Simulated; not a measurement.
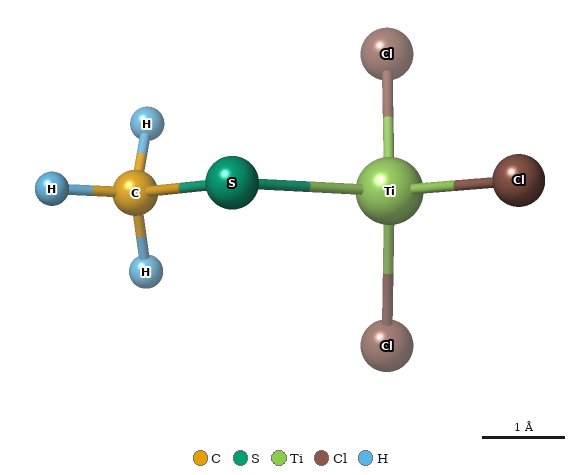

CH3Cl3STi, before the relaxation. The picture is a ball-and-stick view, seen face on.

The start comes from PBE-D4/def2-SVP.

These are results of RKS PBE0-D4/def2-TZVP, not measurements.

Input
```yaml
crystal:
  periodic: [false, false, false]
  atoms:
    - {symbol: C, position_ang: [0.077954, -1.396183, 0.786901]}
    - {symbol: S, position_ang: [1.323814, -0.476667, -0.209830]}
    - {symbol: Ti, position_ang: [0.065889, 1.296490, -0.784184]}
    - {symbol: Cl, position_ang: [-1.677842, 0.511514, -1.855143]}
    - {symbol: Cl, position_ang: [1.361867, 2.552242, -1.999010]}
    - {symbol: Cl, position_ang: [-0.592017, 2.233609, 1.084823]}
    - {symbol: H, position_ang: [-0.255027, -0.782876, 1.646229]}
    - {symbol: H, position_ang: [-0.790488, -1.670133, 0.157374]}
    - {symbol: H, position_ang: [0.574351, -2.314195, 1.155839]}
basis:
  gaussian: {orbitals: def2-TZVP}
hamiltonian: {xc: pbe0, dispersion: d4}
relax: {f_tol: 0.005, max_steps: 150}
```

Run as
```bash
dft run in.yaml --threads 4 --pin off --events-out ev --progress --plain --max-ram 11315MiB
```

Question: What does the optimiser find from here?

Answer: Cl6 moves most after the best rigid fit: 0.043 Å. By element the largest moves are Cl 0.043 Å, H 0.035 Å, S 0.033 Å, Ti 0.012 Å, C 0.009 Å. Some distances before and after: C1–S2 1.842 → 1.820 Å, C1–H7 1.107 → 1.089 Å, S2–Ti3 2.249 → 2.233 Å, Ti3–Cl4 2.192 → 2.182 Å. After 5 geometry steps the energy has fallen by 0.026 eV. Largest force component: 0.48 eV/Å at the start, 0.00067 eV/Å at the end.

The structure at the end:

```xyz
9

C     0.0824   -1.4037    0.7897
S     1.2932   -0.4722   -0.1998
Ti    0.0558    1.2941   -0.7789
Cl   -1.6835    0.5494   -1.8654
Cl    1.3705    2.5241   -1.9859
Cl   -0.6037    2.2665    1.0596
H    -0.2442   -0.8159    1.6465
H    -0.7731   -1.6867    0.1778
H     0.5911   -2.3018    1.1394
```
